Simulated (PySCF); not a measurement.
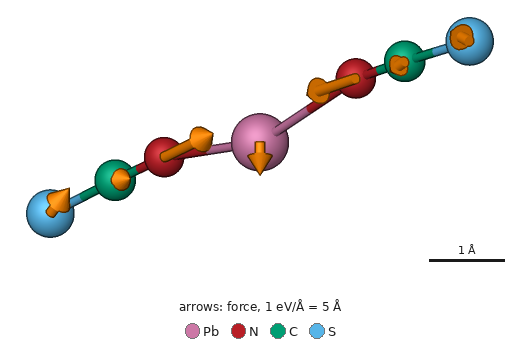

Starting geometry of PbC2N2S2 with the computed forces as orange arrows. Style: ball-and-stick. Shown from a free direction.

The start is a saddle point found before, displaced along its imaginary mode.

Theory: RKS PBE0, Pb def2-SVP with ECP60, N def2-SVP, C def2-SVP, S def2-SVP; non-relativistic Hamiltonian with scalar-relativistic core potentials; density fitting in PySCF.

Input
```
mol = gto.M(atom='''
Pb     0.00116     0.09285    -0.00000
N     -0.00311    -0.24998     2.34838
C     -0.00259    -0.20828     3.54746
S     -0.00142    -0.11435     5.13663
N     -0.00311    -0.24998    -2.34838
C     -0.00259    -0.20828    -3.54746
S     -0.00142    -0.11435    -5.13663''',
    basis={'Pb': 'def2-SVP', 'N': 'def2-SVP', 'C': 'def2-SVP', 'S': 'def2-SVP'},
    ecp={'Pb': 'def2-SVP'},
    charge=0, spin=0)
mf = dft.RKS(mol, xc='PBE0')
mf.grids.atom_grid = (50, 194)  # f atoms: at least (60, 302), unpruned
mf = mf.density_fit()  # Pb def2-universal-JKFIT, N def2-universal-JKFIT, C def2-universal-JKFIT, S def2-universal-JKFIT
mf.conv_tol = 1e-08; mf.max_cycle = 55
mf.kernel(dm0)
# quasi-Newton relaxation in Cartesian coordinates to a largest gradient under 0.00045 Eh/bohr, steps kept in the point group
```

Launched with:
```bash
OMP_NUM_THREADS=2 python run.py
```

> What follows when this structure is relaxed?

It isn't relaxed: the largest force vector, on N atoms, is 0.24 eV/Å. The final displacements follow the starting forces only in part (cosine between the two patterns 0.79). Over 21 geometry steps the energy falls by 23.5 kcal/mol. The largest force component goes from 0.24 to 0.015 eV/Å. Pb1 moves most after the best rigid fit: 1.38 Å. By element the largest moves are Pb 1.38 Å, S 1.16 Å, C 0.82 Å, N 0.79 Å. Near-neighbour distances that change, for instance: Pb1–N2 2.373 → 2.189 Å, C3–S4 1.592 → 1.584 Å. Bond angles that change, for instance: N2–Pb1–N5 163.4° → 93.6°, Pb1–N5–C6 169.7° → 153.7°.

The PySCF run behind this (7 atoms in its input) took 1.8 min on 2 threads of Arm Neoverse V1. The host was shared with other jobs.
